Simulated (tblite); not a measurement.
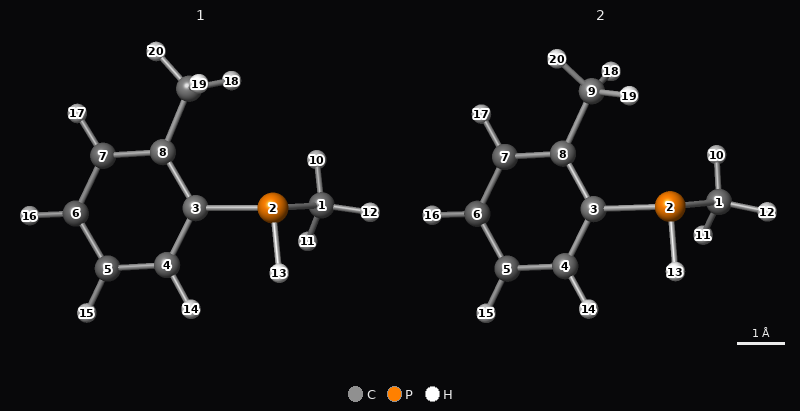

Two geometries of C8H11P, drawn at one scale. One is the start of a relaxation, the other its converged end. A ball-and-stick model, seen face on.

All numbers below come from tblite 0.8.0, GFN2-xTB geometry optimisation, gas phase. 

Question: Which geometry has the lower energy?

Answer: Structure 2 is the relaxed one. After 137 geometry steps the energy has fallen by 14.4 kJ/mol. The largest move after the best rigid fit is that of H19, 0.81 Å. Largest moves by element: H 0.81 Å, C 0.11 Å, P 0.11 Å. Near-neighbour distances that change, for instance: C7–C8 1.414 → 1.389 Å, P2–H13 1.426 → 1.401 Å, C3–C8 1.419 → 1.397 Å, C1–P2 1.838 → 1.857 Å. Bond angles that change, for instance: C3–P2–H13 99.3° → 94.7°, H19–C9–H20 106.3° → 109.0°, C1–P2–H13 97.3° → 94.8°. Groups turn about C8–C9 by about 40°. Cost: 1.1 s on 1 thread of Arm Neoverse V1 (shared host).
